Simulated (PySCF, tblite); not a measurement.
# C₇H₁₃Ga: geometry, infrared bands and NMR shifts

What infrared bands and NMR shifts should C₇H₁₃Ga (`C=C(C)[C@@H]1CC[C@H]1[GaH2]`) show?

Programs: tblite 0.8.0 and PySCF 2.14.0, with density-fitted response routines of our own. Each step states its level of theory. These are calculated values for one molecule in the gas phase, unless marked as measured. Atoms count from 0, in the outputs and in this text.

### 1 The molecule as given

21 atoms, charge 0, multiplicity 1; geometry from: force field or distance geometry start.

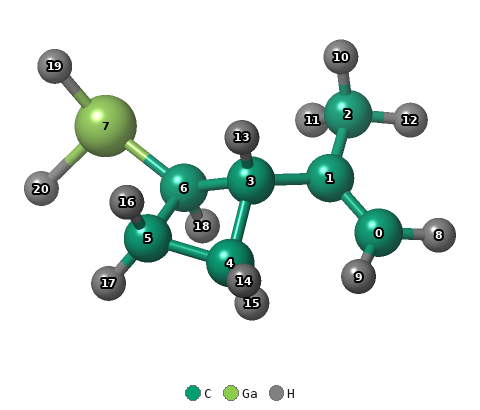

The starting geometry (carbon teal, gallium green, hydrogen grey), atoms numbered.

### 2 Optimising the geometry with GFN2-xTB

The job: settings as JSON, then the geometry in Å.

```
{"job": {"kind": "relax", "xc": "GFN2-xTB", "basis": "xTB"}, "charge": 0, "multiplicity": 1}
C     -2.352900     0.646700    -0.406600
C     -1.497500    -0.181800     0.147500
C     -1.765000    -1.612000     0.448300
C     -0.162500     0.360900     0.505500
C      0.175900     1.542700    -0.384800
C      1.609900     1.111400    -0.178500
C      1.039100    -0.296200    -0.148000
Ga     2.419100    -1.393900     0.356600
H     -3.367600     0.329600    -0.701500
H     -2.039300     1.689800    -0.566200
H     -1.661600    -1.826300     1.525700
H     -1.109100    -2.252900    -0.164900
H     -2.823200    -1.833000     0.152600
H     -0.043300     0.558300     1.587300
H     -0.105300     2.538400    -0.013800
H     -0.158600     1.316600    -1.423600
H      1.934500     1.410000     0.830200
H      2.306900     1.298400    -1.012100
H      0.760600    -0.574100    -1.184800
H      3.272900    -1.582300     1.505300
H      3.558000    -1.233500    -0.874800
```

On the command line:

```bash
OMP_NUM_THREADS=1 python probes_run.py task.json out
```

One launch serves the whole session: the jobs run in the order shown.

Output:

```text
step      E/eV     max force
  0    -617.11970    2.776
  1    -617.44195    1.766
  2    -617.71539    0.950
  3    -617.82951    1.040
  4    -617.91328    0.743
  5    -618.00257    0.670
  6    -618.05394    0.480
  7    -618.10004    0.497
  8    -618.13412    0.410
  9    -618.16357    0.464
 10    -618.18946    0.466
 11    -618.21540    0.398
 12    -618.24111    0.397
 13    -618.26375    0.386
 14    -618.28220    0.470
 15    -618.29737    0.409
 16    -618.30977    0.303
 17    -618.32140    0.307
 18    -618.33338    0.360
 19    -618.34481    0.319
 20    -618.35492    0.201
 21    -618.36382    0.178
 22    -618.37100    0.210
 23    -618.37679    0.241
 24    -618.38281    0.232
 25    -618.39037    0.193
 26    -618.39995    0.267
 27    -618.41274    0.467
 28    -618.43203    0.635
 29    -618.46139    0.676
 30    -618.49916    0.605
 31    -618.53674    0.621
 32    -618.56558    0.411
 33    -618.57726    0.317
 34    -618.58819    0.359
 35    -618.60087    0.273
 36    -618.62329    0.171
 37    -618.63288    0.166
 38    -618.64010    0.152
 39    -618.64446    0.137
 40    -618.65055    0.192
 41    -618.65476    0.193
 42    -618.65736    0.109
 43    -618.65932    0.102
 44    -618.66132    0.124
 45    -618.66345    0.150
 46    -618.66516    0.104
 47    -618.66643    0.077
 48    -618.66753    0.070
 49    -618.66858    0.087
 50    -618.66961    0.080
 51    -618.67065    0.073
 52    -618.67171    0.074
 53    -618.67265    0.062
 54    -618.67337    0.059
 55    -618.67396    0.045
 56    -618.67452    0.047
 57    -618.67503    0.046
 58    -618.67546    0.049
 59    -618.67587    0.051
 60    -618.67637    0.057
 61    -618.67699    0.055
 62    -618.67758    0.051
 63    -618.67806    0.053
 64    -618.67853    0.054
 65    -618.67921    0.070
 66    -618.68021    0.084
 67    -618.68138    0.081
 68    -618.68240    0.069
 69    -618.68313    0.053
 70    -618.68370    0.047
 71    -618.68426    0.052
 72    -618.68479    0.051
 73    -618.68526    0.051
 74    -618.68571    0.039
 75    -618.68612    0.039
 76    -618.68647    0.037
 77    -618.68678    0.034
 78    -618.68709    0.040
 79    -618.68746    0.042
 80    -618.68789    0.048
 81    -618.68839    0.046
 82    -618.68890    0.042
 83    -618.68936    0.043
 84    -618.68972    0.036
 85    -618.69003    0.036
 86    -618.69038    0.041
 87    -618.69085    0.053
 88    -618.69140    0.061
 89    -618.69193    0.051
 90    -618.69237    0.043
 91    -618.69284    0.044
 92    -618.69341    0.047
 93    -618.69400    0.044
 94    -618.69442    0.044
 95    -618.69467    0.044
 96    -618.69490    0.040
 97    -618.69527    0.042
 98    -618.69576    0.048
 99    -618.69626    0.040
100    -618.69661    0.049
101    -618.69693    0.051
102    -618.69737    0.048
103    -618.69798    0.045
104    -618.69869    0.049
105    -618.69941    0.062
106    -618.70000    0.047
107    -618.70059    0.058
108    -618.70117    0.054
109    -618.70181    0.058
110    -618.70225    0.047
111    -618.70275    0.038
112    -618.70325    0.033
113    -618.70363    0.047
114    -618.70385    0.042
115    -618.70396    0.021
116    -618.70403    0.022
117    -618.70409    0.016
118    -618.70414    0.014
119    -618.70419    0.013
120    -618.70423    0.013
121    -618.70428    0.015
122    -618.70435    0.022
123    -618.70445    0.025
124    -618.70456    0.021
125    -618.70465    0.020
126    -618.70473    0.020
127    -618.70482    0.026
128    -618.70496    0.037
129    -618.70520    0.043
130    -618.70550    0.044
131    -618.70576    0.035
132    -618.70594    0.031
133    -618.70606    0.030
134    -618.70621    0.026
135    -618.70647    0.026
136    -618.70661    0.020
137    -618.70674    0.019
138    -618.70683    0.018
139    -618.70689    0.013
140    -618.70693    0.011
141    -618.70696    0.011
142    -618.70699    0.011
143    -618.70701    0.009
```

Step by step: (not every step is listed)

| step | energy from step 0 (eV) | largest force (eV/Å) |
| --- | --- | --- |
| 0 | 0.0000 | 2.7758 |
| 1 | -0.3223 | 1.7661 |
| 2 | -0.5957 | 0.9500 |
| 3 | -0.7098 | 1.0395 |
| 4 | -0.7936 | 0.7431 |
| 5 | -0.8829 | 0.6700 |
| 6 | -0.9342 | 0.4803 |
| 7 | -0.9803 | 0.4966 |
| 8 | -1.0144 | 0.4097 |
| 21 | -1.2441 | 0.1779 |
| 34 | -1.4685 | 0.3592 |
| 47 | -1.5467 | 0.0767 |
| 60 | -1.5567 | 0.0565 |
| 73 | -1.5656 | 0.0506 |
| 86 | -1.5707 | 0.0414 |
| 99 | -1.5766 | 0.0398 |
| 112 | -1.5836 | 0.0329 |
| 125 | -1.5850 | 0.0201 |
| 138 | -1.5871 | 0.0184 |
| 139 | -1.5872 | 0.0135 |
| 140 | -1.5872 | 0.0112 |
| 141 | -1.5873 | 0.0108 |
| 142 | -1.5873 | 0.0107 |
| 143 | -1.5873 | 0.0094 |

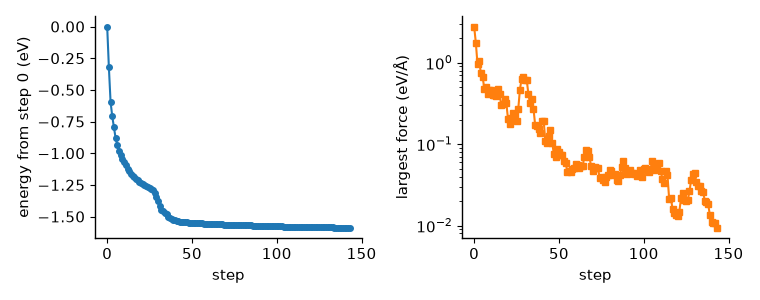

Energy and largest force along the relaxation.

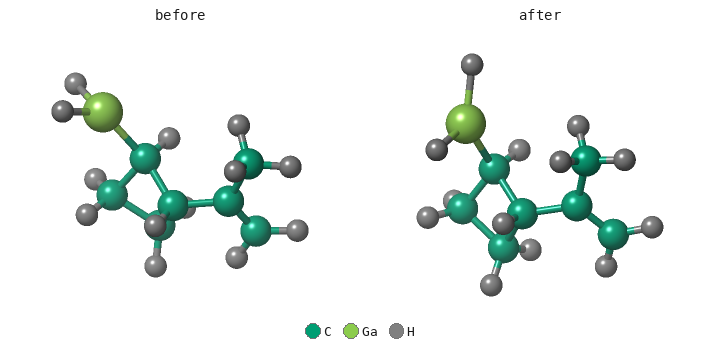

The geometry before (left) and after (right).

Distances of close pairs at the start and the end, largest changes first:

| bond | before (Å) | after (Å) | change (Å) |
| --- | --- | --- | --- |
| C6–Ga7 | 1.834 | 2.030 | +0.196 |
| Ga7–H19 | 1.444 | 1.588 | +0.144 |
| Ga7–H20 | 1.685 | 1.588 | -0.097 |
| C3–C6 | 1.517 | 1.557 | +0.039 |
| C2–H12 | 1.121 | 1.087 | -0.034 |
| C5–C6 | 1.519 | 1.546 | +0.027 |
| C0–H8 | 1.103 | 1.077 | -0.026 |
| C4–H15 | 1.115 | 1.089 | -0.026 |

The end geometry stands in the next job.

### 3 Vibrational analysis with GFN2-xTB

The job: settings as JSON, then the geometry in Å.

```
{"job": {"kind": "ir", "xc": "GFN2-xTB", "basis": "xTB"}, "charge": 0, "multiplicity": 1}
C     -2.488592     0.395932    -0.332234
C     -1.382576    -0.213375     0.062633
C     -1.302047    -1.695026     0.292706
C     -0.084513     0.477893     0.317817
C      0.215792     1.900287    -0.168170
C      1.639080     1.440649    -0.503419
C      1.135988    -0.021563    -0.509661
Ga     2.061366    -1.517311     0.503657
H     -3.403411    -0.145572    -0.505022
H     -2.527349     1.459263    -0.492168
H     -0.815531    -1.899845     1.255145
H     -0.694947    -2.167951    -0.489716
H     -2.287496    -2.154266     0.289290
H      0.150566     0.399090     1.394035
H      0.109156     2.703702     0.559373
H     -0.345904     2.145680    -1.067777
H      2.326159     1.634314     0.324851
H      2.075398     1.811544    -1.430331
H      0.807069    -0.293917    -1.520998
H      2.344489    -1.283176     2.048240
H      2.458381    -2.959408    -0.028723
```

Output:

```text
mode    cm-1     km/mol
  1      61.8      0.48
  2      69.8      0.14
  3      87.0      0.44
  4     120.9      1.52
  5     157.7      0.79
  6     175.4      1.69
  7     226.0      1.19
  8     273.9      2.85
  9     328.7     50.48
 10     375.5     24.42
 11     406.7    189.75
 12     461.0     29.23
 13     479.7     50.44
 14     546.6     17.48
 15     647.8      6.56
 16     693.9    466.39
 17     719.2      0.45
 18     812.6      9.19
 19     883.3      4.60
 20     895.2     26.10
 21     936.7      4.30
 22     966.4      5.44
 23     994.5      2.59
 24    1002.3     16.30
 25    1019.0      3.99
 26    1022.4      1.90
 27    1036.4      2.19
 28    1082.7      5.17
 29    1109.5     10.17
 30    1135.5      8.71
 31    1183.1      0.44
 32    1211.2      8.01
 33    1225.3      4.54
 34    1238.7      1.81
 35    1245.3      8.48
 36    1252.1      2.71
 37    1342.0      0.47
 38    1384.6      2.89
 39    1415.3      1.81
 40    1455.0      4.46
 41    1466.3      0.07
 42    1466.5     13.83
 43    1481.9      0.08
 44    1515.4    356.41
 45    1570.3    800.32
 46    1727.4     21.84
 47    2796.8     43.67
 48    2873.3     41.45
 49    2895.7     39.51
 50    2916.3     82.87
 51    2939.7     26.00
 52    2986.5     46.26
 53    2993.1     67.36
 54    3011.0     39.69
 55    3039.0     22.47
 56    3106.1     25.18
 57    3133.3     34.68
```

Which atoms move in the most intense modes:

| cm⁻¹ | km/mol | atoms |
| --- | --- | --- |
| 329 | 50.5 | H20 25 %, H19 20 %, Ga7 15 % |
| 407 | 189.8 | H19 43 %, H20 41 % |
| 480 | 50.4 | C6 25 %, C4 12 % |
| 694 | 466.4 | H19 51 %, H20 46 % |
| 1515 | 356.4 | H20 50 %, H19 47 % |
| 1570 | 800.3 | H19 50 %, H20 47 % |
| 2916 | 82.9 | H11 51 %, H10 44 % |
| 2993 | 67.4 | H14 87 % |

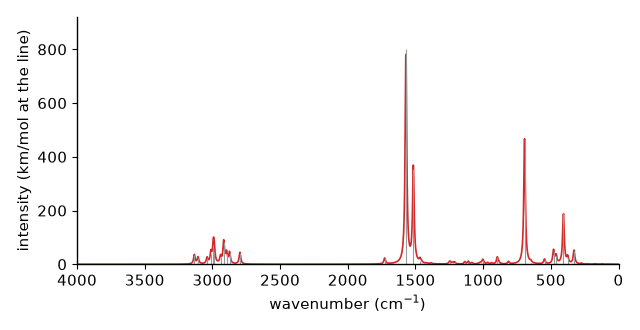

The infrared spectrum from these modes, unscaled. Lines are broadened to a width of 14 cm⁻¹ (Lorentzian).

### 4 NMR shieldings: PBE0/pcSseg-1

Same as in step 3 but for these lines:

```diff
@@ -1,2 +1,2 @@
-{"job": {"kind": "ir", "xc": "GFN2-xTB", "basis": "xTB"}, "charge": 0, "multiplicity": 1}
+{"job": {"kind": "nmr", "xc": "PBE0", "basis": "pcSseg-1"}, "charge": 0, "multiplicity": 1}
 C     -2.488592     0.395932    -0.332234
```

Method: GIAO PBE0/pcSseg-1 NMR shielding, non-relativistic, gas phase.

Output:

```text
coarse grid: 75816 points
cycle   1  E = -2198.4073202656  dE =  3.082e-01  |g| = 1.024e+00  |ddm| = 4.235e+00
cycle   2  E = -2198.3382792656  dE =  6.904e-02  |g| = 1.209e+00  |ddm| = 1.379e+00
cycle   3  E = -2198.5180324301  dE = -1.798e-01  |g| = 1.079e-01  |ddm| = 8.911e-01
cycle   4  E = -2198.5197417006  dE = -1.709e-03  |g| = 5.489e-02  |ddm| = 1.455e-01
cycle   5  E = -2198.5204699832  dE = -7.283e-04  |g| = 9.432e-03  |ddm| = 6.142e-02
cycle   6  E = -2198.5204877107  dE = -1.773e-05  |g| = 4.346e-03  |ddm| = 1.352e-02
cycle   7  E = -2198.5204923932  dE = -4.683e-06  |g| = 1.027e-03  |ddm| = 4.710e-03
final grid: 161584 points
cycle   8  E = -2198.5205309441  dE =  2.081e-07  |g| = 1.561e-03  |ddm| = 4.125e-03
cycle   9  E = -2198.5205297988  dE =  1.145e-06  |g| = 2.655e-03  |ddm| = 3.566e-03
cycle  10  E = -2198.5205315299  dE = -1.731e-06  |g| = 1.610e-04  |ddm| = 2.312e-03
cycle  11  E = -2198.5205315364  dE = -6.486e-09  |g| = 2.651e-05  |ddm| = 1.942e-04
cycle  12  E = -2198.5205315365  dE = -1.619e-10  |g| = 6.785e-06  |ddm| = 3.560e-05
converged SCF energy = -2198.5205315365

GIAO shielding tensors (ppm)
atom      isotropic    diamagn.    paramagn.     s11        s22        s33       span
  0 C       73.808     252.261    -178.453    -29.476     91.783    159.117    188.593
  1 C       31.206     261.496    -230.290    -92.019     26.793    158.843    250.861
  2 C      163.660     249.362     -85.702    142.427    157.186    191.365     48.938
  3 C      136.535     250.397    -113.862    117.351    138.941    153.312     35.960
  4 C      155.614     250.469     -94.855    138.453    156.495    171.894     33.441
  5 C      163.986     251.274     -87.289    149.640    165.636    176.681     27.041
  6 C      145.713     255.088    -109.376    109.634    151.439    176.065     66.432
  7 Ga    1162.261    2637.600   -1475.339   1020.661   1084.520   1381.602    360.940
  8 H       26.574      30.382      -3.808     23.726     25.150     30.847      7.121
  9 H       26.748      32.594      -5.846     23.471     24.986     31.787      8.317
 10 H       30.708      30.692       0.016     26.266     30.978     34.880      8.614
 11 H       29.749      31.009      -1.260     25.654     30.461     33.132      7.478
 12 H       29.822      29.622       0.200     25.377     28.057     36.031     10.654
 13 H       28.401      33.998      -5.597     27.438     27.800     29.963      2.525
 14 H       29.344      31.285      -1.941     25.256     26.281     36.496     11.240
 15 H       29.303      33.113      -3.810     25.993     28.636     33.280      7.287
 16 H       29.231      31.437      -2.206     25.487     28.213     33.992      8.504
 17 H       29.765      30.381      -0.616     26.038     26.188     37.070     11.033
 18 H       29.402      34.059      -4.657     27.727     29.433     31.048      3.321
 19 H       25.092      28.346      -3.254     20.272     21.679     33.325     13.053
 20 H       24.954      27.349      -2.395     19.330     21.227     34.306     14.976
```

It took 1.9 min on 1 thread of Arm Neoverse N1, shared host; peak memory 1 GiB.

The references, computed at this level on geometries of the same kind, shield at (ppm): 1H TMS 31.72, 13C TMS 186.9. Their shielding less the atom's gives the shift. The references are single molecules in the gas phase. Atoms listed in one row are averaged.

| atoms | environment | σ (ppm) | δ (ppm) |
| --- | --- | --- | --- |
| C1 | fully substituted alkene carbon | 31.2 | 155.7 |
| C0 | terminal =CH2 carbon | 73.8 | 113.1 |
| C3 | allylic sp3 CH | 136.5 | 50.4 |
| C6 | sp3 CH bonded to Ga | 145.7 | 41.2 |
| C4 | sp3 CH2 in a ring | 155.6 | 31.3 |
| C2 | allylic methyl carbon | 163.7 | 23.3 |
| C5 | sp3 CH2 in a ring | 164.0 | 22.9 |
| H19, H20 | hydrogen on a Ga bonded to C | 25.02 | 6.69 |
| H8 | hydrogen on a terminal =CH2 carbon | 26.57 | 5.14 |
| H9 | hydrogen on a terminal =CH2 carbon | 26.75 | 4.97 |
| H13 | hydrogen on an allylic sp3 CH | 28.40 | 3.32 |
| H16 | hydrogen on an sp3 CH2 in a ring | 29.23 | 2.49 |
| H15 | hydrogen on an sp3 CH2 in a ring | 29.30 | 2.41 |
| H14 | hydrogen on an sp3 CH2 in a ring | 29.34 | 2.37 |
| H18 | hydrogen on an sp3 CH bonded to Ga | 29.40 | 2.31 |
| H17 | hydrogen on an sp3 CH2 in a ring | 29.77 | 1.95 |
| H10, H11, H12 | hydrogen on an allylic methyl carbon | 30.09 | 1.62 |
| Ga7 | Ga bonded to C, 2 H | 1162 | – |

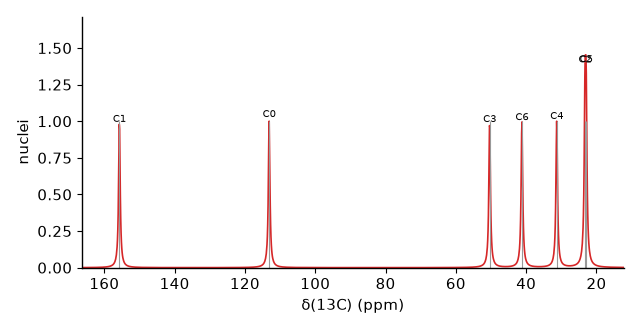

13C lines at the computed shifts, without couplings. Lines are broadened to a width of 0.53 ppm (Lorentzian).

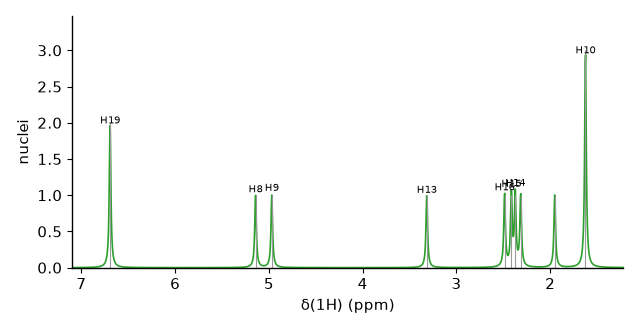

1H lines at the computed shifts, without couplings. Lines are broadened to a width of 0.02 ppm (Lorentzian).

Charges from the same density, by scheme (e):

| atoms | Mulliken | IAO | Hirshfeld | ESP fit |
| --- | --- | --- | --- | --- |
| C0 | -0.07 | -0.35 | -0.12 | -0.57 |
| C1 | -0.36 | 0.03 | 0.01 | 0.06 |
| C2 | -0.19 | -0.41 | -0.11 | -0.30 |
| C3 | -0.25 | -0.10 | -0.03 | 0.38 |
| C4 | -0.12 | -0.26 | -0.07 | -0.39 |
| C5 | -0.14 | -0.24 | -0.07 | 0.14 |
| C6 | -0.58 | -0.38 | -0.14 | -0.49 |
| Ga7 | 0.51 | 0.48 | 0.40 | 0.67 |

Mulliken charges:

C0 -0.07; C1 -0.36; C2 -0.19; C3 -0.25; C4 -0.12; C5 -0.14; C6 -0.58; Ga7 0.51; H8 0.10; H9 0.11; H10 0.14; H11 0.16; H12 0.13; H13 0.15; H14 0.12; H15 0.12; H16 0.12; H17 0.12; H18 0.12; H19 -0.09; H20 -0.09

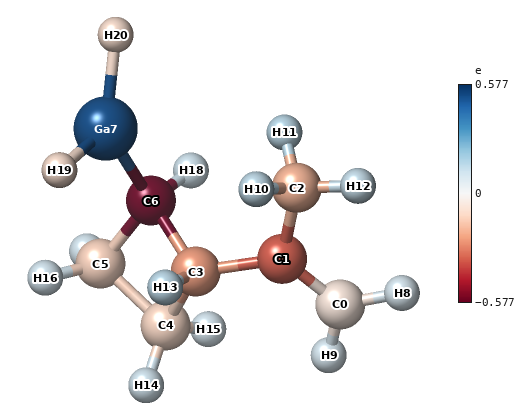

Mulliken charges, as colours on the atoms.

Mayer bond orders: C0–C1 2.03, C1–C2 1.05, C1–C3 0.97, C3–C4 1.02, C4–C5 1.04, C5–C6 1.00, C6–Ga7 0.76, C6–C3 0.94.

Ring of atoms C3, C4, C5, C6: NICS(0) -0.6, NICS(1) -0.8, NICS(1)zz 5.3 ppm (means of both faces).

The fields below are evaluated on a grid from the run's orbitals.

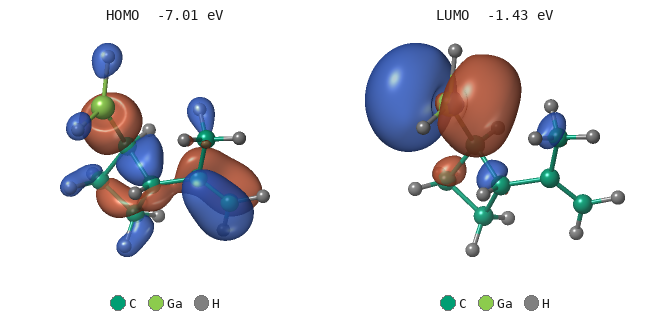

Frontier orbitals at PBE0/pcSseg-1; each surface holds 70 % of the orbital's density, blue and red mark the sign.

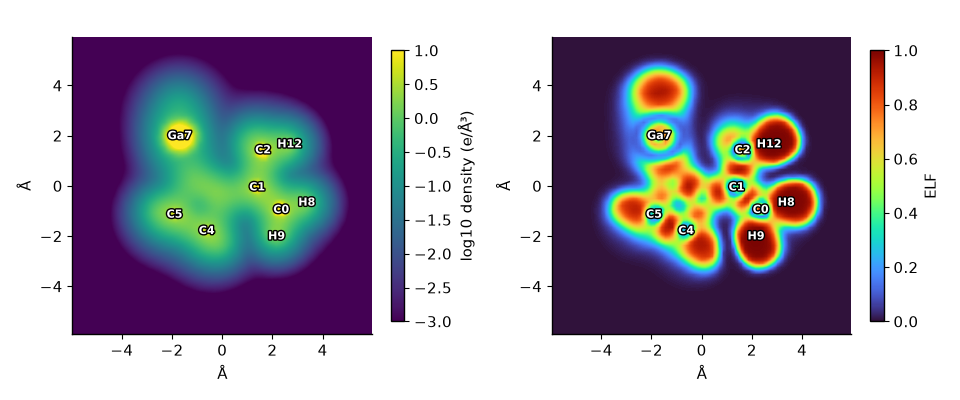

Density (left) and ELF (right) in a plane through or near 9 of the atoms.

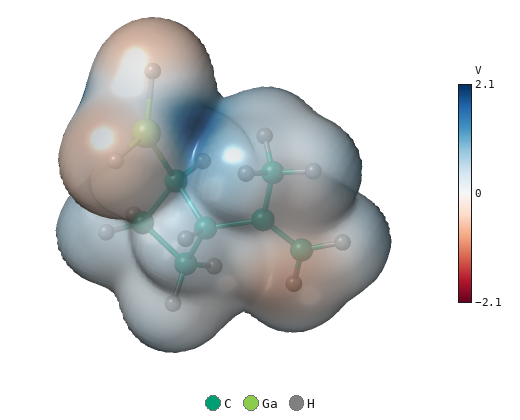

The potential that a unit positive charge feels on the 0.002 e/bohr³ surface, from -0.62 V near C0 to 2.10 V near Ga7.

### 5 Results

```
                                                              quantity                                                           value
                             strongest single infrared mode (GFN2-xTB)                                           1570 cm⁻¹, 800 km/mol
                                          zero-point energy (GFN2-xTB)                                                  105.2 kcal/mol
                                13C shifts against TMS (PBE0/pcSseg-1)                  155.7, 113.1, 50.4, 41.2, 31.3, 23.3, 22.9 ppm
1H shifts against TMS (PBE0/pcSseg-1, means over atoms taken as alike)  6.69, 5.14, 4.97, 3.32, 2.49, 2.41, 2.37, 2.31, 1.95, 1.62 ppm
                                      shieldings of Ga (PBE0/pcSseg-1)                                                  Ga7 1162.3 ppm
                                 surface potential, least and greatest                                              -0.62 V and 2.10 V
```

In words: Over 143 steps the energy fell by 1.587 eV; of the close pairs, C6–Ga7 changed most, 1.834 to 2.030 Å. All 57 modes are real, so the xTB geometry is a minimum. The strongest single mode, at 1570 cm⁻¹, moves mainly H19 and H20. GFN2-xTB is a fitted tight-binding method: band positions and strengths are rough. Its intensities can rank the bands wrongly. The most deshielded carbon is C1 (fully substituted alkene carbon), at 155.7 ppm: an sp2 carbon of a C=C bond. At PBE0/pcSseg-1: The largest span, 361 ppm, is at Ga7, where the paramagnetic term is -1475 ppm. At PBE0/pcSseg-1, counted by nearest atom on the grid, the HOMO lies on C0, C6 about 20 % each; C1 16 %, the LUMO on Ga7 47 %; H19, H20 about 14 % each. Spin-orbit coupling is left out, which matters for shieldings and couplings at and beside the heavy atoms.
